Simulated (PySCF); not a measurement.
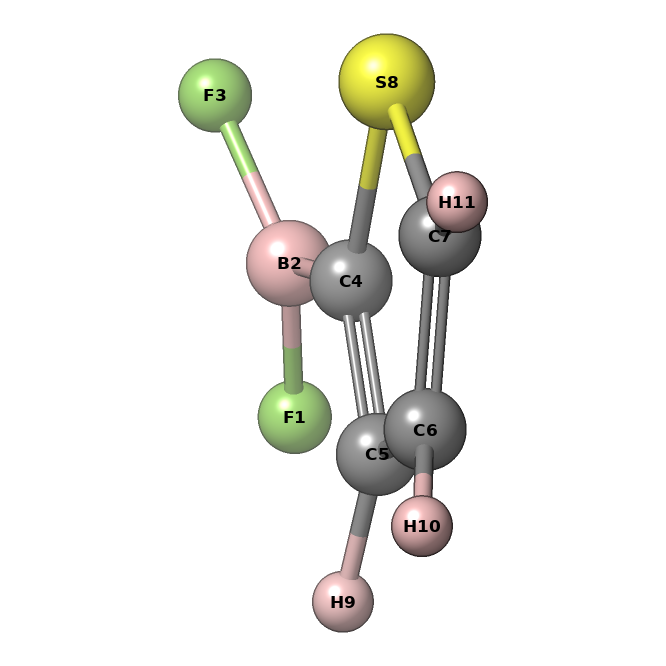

B2 lies behind C4. The molecule seen a little off the C4–B2 bond, C4 in front. Atoms fade into the background with distance from the viewer. Geometry: a frame of a GFN2-xTB molecular-dynamics simulation, not a minimum.

Q: What is the torsion angle S8–C4–B2–F1? The sign is positive where the front bond must turn clockwise to cover the back bond.

A: 168°, antiperiplanar (anti).

Time and hardware: the PBE0/pcSseg-1 NMR shielding run behind this (11 atoms in its input) needed 39 s of wall time on one thread (processor not recorded).
